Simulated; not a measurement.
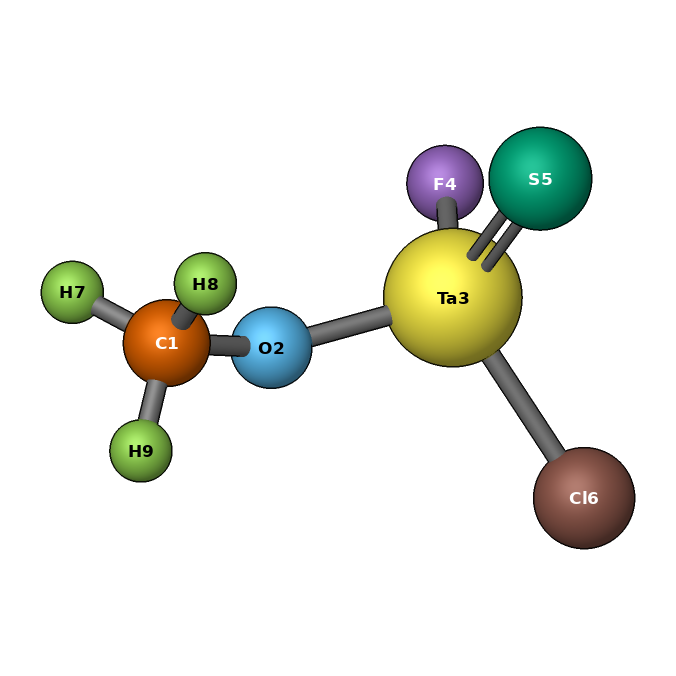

The questions are on Mulliken charges. The species is neutral and a spin singlet. The computed structure is the end point of a PBE0-D4/def2-TZVP optimisation. No frequency run is at hand to confirm it as a minimum. Properties computed with RKS PBE0-D4/def2-TZVP, core potentials on Ta.

List the Mulliken charges.

```json
{"atom": "C1", "value (e)": "−0.18"}
{"atom": "O2", "value (e)": "−0.42"}
{"atom": "Ta3", "value (e)": "1.25"}
{"atom": "F4", "value (e)": "−0.37"}
{"atom": "S5", "value (e)": "−0.38"}
{"atom": "Cl6", "value (e)": "−0.32"}
{"atom": "H7", "value (e)": "0.14"}
{"atom": "H8", "value (e)": "0.14"}
{"atom": "H9", "value (e)": "0.14"}
```

Mulliken values depend strongly on the basis set and can even reverse the polarity of a bond.

Timing: the PBE0-D4/def2-TZVP relaxation behind this (9 atoms in its input) needed 31 s of wall time on one NVIDIA H100 GPU, with 2 threads of AMD EPYC 7R13. The host and GPU were shared, so the time is rough. The program was a development build.
